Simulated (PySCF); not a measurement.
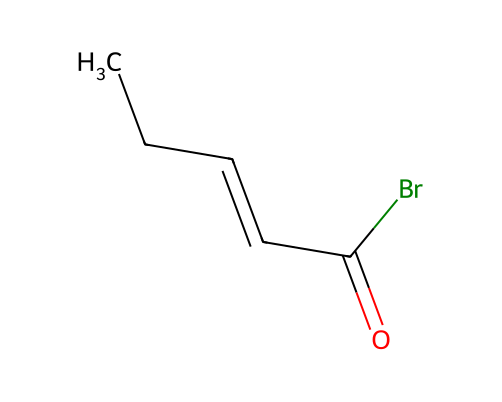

The geometry was computed by an optimisation with GFN2-xTB. No frequency run is at hand to confirm it as a minimum. Method: B3LYP/pcJ-1 (pcSseg-1 on Br), gas phase (PySCF 2.14.0).

Q: Estimate the dipole moment.

A: 4.52 D.

Q: Give the LUMO energy (Kohn–Sham orbital) at this level.

A: −2.38 eV.

Q: Give the HOMO energy (Kohn–Sham orbital) at this level.

A: −7.66 eV.

The geometry is semi-empirical. Around Br such bond lengths and angles can be off by a tenth of an ångström or more and by several degrees, and values that hang on the shape move with them.

Run time: the PySCF run behind this (14 atoms in its input) took 3.2 min on one thread (processor not recorded).
